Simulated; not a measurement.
# Rh(100) / 3 layers Pd(100) / Rh(100): conductance against the set of pseudopotentials, part 2 of 2

A convergence study of Rh(100) / 3 layers Pd(100) / Rh(100) over the set of pseudopotentials.

unnamed code; plane-wave DFT, PBE, norm-conserving files; ballistic transport by layer matching (Landauer), zero bias (the session's first sound run).

So far, junction conductance per cell (G₀): step 3 (rung 2) 0.999; step 4 (rung 3) 0.998. Also lead conductance per cell (G₀): step 3 2.16; step 4 2.16.

### Step 5. Rung 4

This rung of a ladder sets the set of pseudopotentials to dft, with a cutoff of 600 eV.

This step: plane-wave DFT, PBE, PAW files; ballistic transport by layer matching (Landauer), zero bias.

The input, input.yaml:

```yaml
crystal:
  lattice:
    - [2.6891977995, 0.0, 0.0]
    - [0.0, 2.6891977995, 0.0]
    - [0.0, 0.0, 23.2177119129]
  atoms:
    - { symbol: Rh, position: [0.0, 0.0, 0.0409504177] }
    - { symbol: Rh, position: [0.5, 0.5, 0.122851253] }
    - { symbol: Rh, position: [0.0, 0.0, 0.2047520883] }
    - { symbol: Rh, position: [0.5, 0.5, 0.2866529236] }
    - { symbol: Pd, position: [0.0, 0.0, 0.371418755] }
    - { symbol: Pd, position: [0.5, 0.5, 0.4590495823] }
    - { symbol: Pd, position: [0.0, 0.0, 0.5466804097] }
    - { symbol: Rh, position: [0.5, 0.5, 0.631446241] }
    - { symbol: Rh, position: [0.0, 0.0, 0.7133470764] }
    - { symbol: Rh, position: [0.5, 0.5, 0.7952479117] }
    - { symbol: Rh, position: [0.0, 0.0, 0.877148747] }
    - { symbol: Rh, position: [0.5, 0.5, 0.9590495823] }
kpoints:
  mp_grid: { grid: [12, 12, 2] }
hamiltonian:
  xc: pbe
  pseudopotentials: { kind: paw, source: dft }
scf:
  occupations: { method: fermi_dirac, width: 0.1 }
output:
  transmission:
    leads: [[0, 1]]
    kmesh: [18, 18]
    e_range: [-0.27, 0.27]
    de: 0.036
```

Started as:

```
dft run input.yaml --threads 4 --pin off --max-ram 8192MiB --backend cpu --events-out ev --progress --plain --runs-dir out
```

Numbers of over 12 decimals in the logs are rounded to 6 here.

The log of the run:

```text
[...]
Crystal: 12 atoms, lattice volume = 167.905 Å³
Basis set: ecut = 600 eV, 5597 PW (Γ)
Bands: 125, of which v1, the nominal top of the filled ones, is band 104 counted from 1 (103 counted from 0)
Symmetry: 16 space group operations
[...]
k-points: 56 of 288
[...]
--- Transmission ---
  basis      : 89 plane waves across, 51 finite elements along
  points     : 55, standing for a mesh of 18 x 18
[...]
filled         : 9.9 meV under the level at which it is neutral
    channels       : 2.172840e0 a spin
[...]
slowest decay  : 0.0453 /Å at (0.5000, 0.2778)
  junction   : crystal 0 to crystal 0, -0.51 to 20.81 Å
    transmission   : 9.687323e-1 a spin
[...]
resistance     : 5.0198e-4 Ω µm² beyond half of each lead's own
[key lines of the parts left out:]
SCF converged after 10 iterations
Free energy (F): -78558.609414 eV
Fermi energy:    21.413531 eV
```

It took 89 s on 4 threads of Arm Neoverse V2, shared host; peak memory 1.8 GiB.

Numbers from this step:

| Item | Value |
| --- | --- |
| free energy | -78558.6094 eV |
| energy at zero smearing | -78558.3227 eV |
| Fermi energy | 21.41 eV |
| step of the lead's potential | 1.7 meV |
| estimated errors of the lead's conductance | 0, 7.8, 0.8 % (band edges, k-mesh, distance from neutral) |
| lead conductance per cell | 2.159 G₀ |
| junction conductance per cell | 0.9991 G₀ |
| estimated errors of the junction's conductance | 0, 0, 9.2, 1.2, 0.9 % (energy step, band edges, k-mesh, leads' steps, distance from neutral) |
| area resistance that the stack adds (contact term taken off, spin by spin) | 0.5020 fΩ m² |

Per spin. Transmission, zone mean against energy, zero at the Fermi level:

```
energy (eV)  transmission, zone mean
     -0.270                     1.28
     -0.234                     1.26
     -0.198                     1.25
     -0.162                     1.25
     -0.126                     1.17
     -0.090                     1.12
     -0.054                     1.10
     -0.018                    0.991
      0.018                    0.969
      0.054                    0.944
      0.090                    0.989
      0.126                    0.983
      0.162                    0.956
      0.198                    0.916
      0.234                    0.870
      0.270                    0.844
```

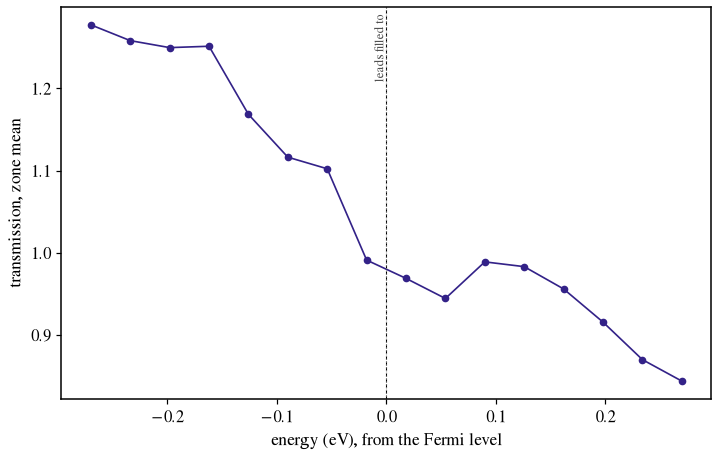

Transmission, zone mean, plotted against energy.

The conductance of the junction is 1.1e15 S/m², 0.11 % over the 1.1e15 S/m² of the last finished run, within the error estimates, leads' steps apart, of 9.2 and 9.2 %.

### Step 6. Cost and result by level

Times are for 4 threads of Arm Neoverse V2, shared host. The runs compared:

```
no.         rung  conductance of the junction (S/m²)  area resistance that the stack adds (contact term taken off, spin by spin) (fΩ m²)     time  memory (GiB)
  1   nc-default                             1.07e15                                                                              0.5023  8.7 min           3.5
  2  nc-standard                             1.07e15                                                                              0.5031  8.4 min           3.5
  3       dft                             1.07e15                                                                              0.5020     89 s           1.8
```

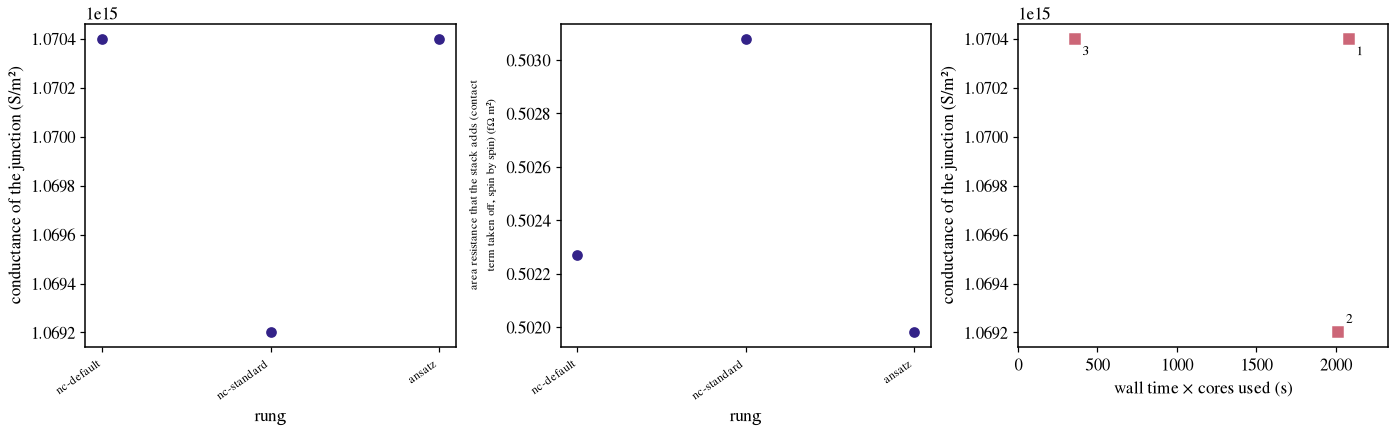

The series as plots; the last panel sets the first result against cost, with the runs numbered as in the table.

The runs together. The transmission, zone mean by energy, zero at the Fermi level:

```
energy (eV)  nc-default  nc-standard  dft
     -0.270        1.28         1.28    1.28
     -0.234        1.26         1.26    1.26
     -0.198        1.25         1.25    1.25
     -0.162        1.25         1.25    1.25
     -0.126        1.17         1.17    1.17
     -0.090        1.12         1.11    1.12
     -0.054        1.09         1.10    1.10
     -0.018       0.991        0.990   0.991
      0.018       0.969        0.968   0.969
      0.054       0.945        0.943   0.944
      0.090       0.988        0.986   0.989
      0.126       0.983        0.982   0.983
      0.162       0.956        0.955   0.956
      0.198       0.914        0.913   0.916
      0.234       0.870        0.869   0.870
      0.270       0.848        0.846   0.844
```

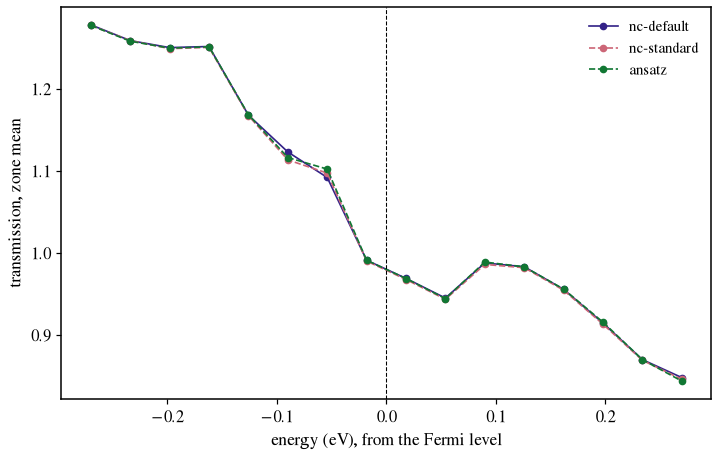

Transmission, zone mean against energy.

### Step 7. What came out

| Quantity | Value |
| --- | --- |
| conductance, set of pseudopotentials nc-default | 1.070×10¹⁵ S/m² |
| conductance, set of pseudopotentials nc-standard | 1.069×10¹⁵ S/m² |
| conductance, set of pseudopotentials dft | 1.070×10¹⁵ S/m² |

What this shows: Over the ladder the conductance spans 0.11 %. The choices span 0.11 % in the conductance and a factor of 5.9 in time; none of them is the reference. The program's error estimate for the conductance, leads' steps apart, is near 9.2 %. Pd(100) is compressed by 2.2 % in plane to fit Rh(100), at its own atomic volume.

[Logs are printed without paths, hosts, clocks, repeated set-up lines and the standing remarks that a program may print on its own settings, such as how far it seeks lower states.]

[Hosts, paths, dates, database ids (printed as entryN), source tags and the programs' standing remarks are cut or masked in the printed files.]
